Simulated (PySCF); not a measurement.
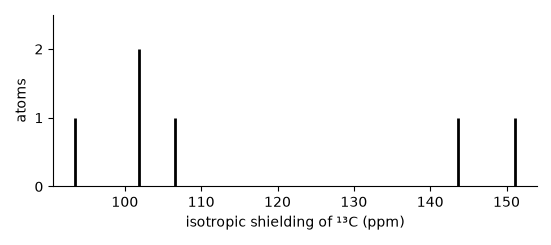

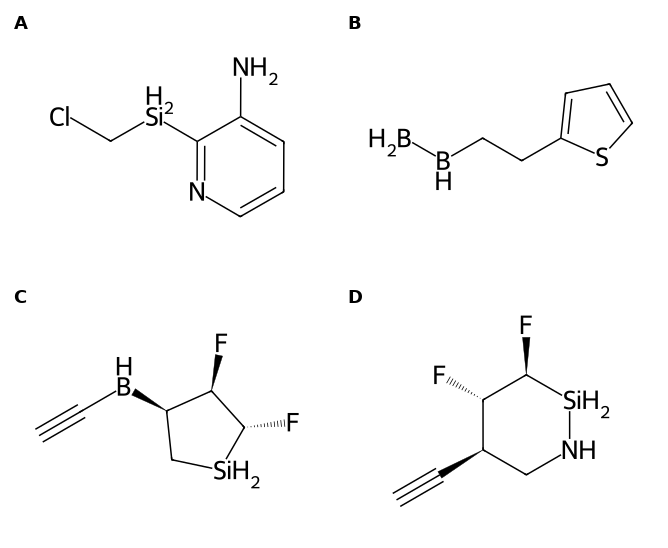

The sticks are computed shieldings of one of the molecules, for one fixed geometry (GFN2-xTB) with near-equal lines merged to their mean. Low shielding means a high chemical shift. Method: GIAO PBE0/pcSseg-1 NMR shielding, non-relativistic, gas phase (PySCF 2.14.0).

Which molecule gives this pattern?

D, `C#C[C@@H]1CN[SiH2][C@H](F)[C@H]1F`. Its 6 C atoms give lines at 93.5, 101.9 (2 atoms), 106.6, 143.6, 151.1 ppm.

The geometry is semi-empirical. Around B, Si such bond lengths and angles can be off by a tenth of an ångström or more and by several degrees, and values that hang on the shape move with them.

Time and hardware: 4 timed runs behind this (PBE0/pcSseg-1 NMR shielding; inputs of 19 atoms) took 85 s to 1.8 min of wall time each, on one thread of Arm Neoverse N1. The hosts were shared, so the times are rough.
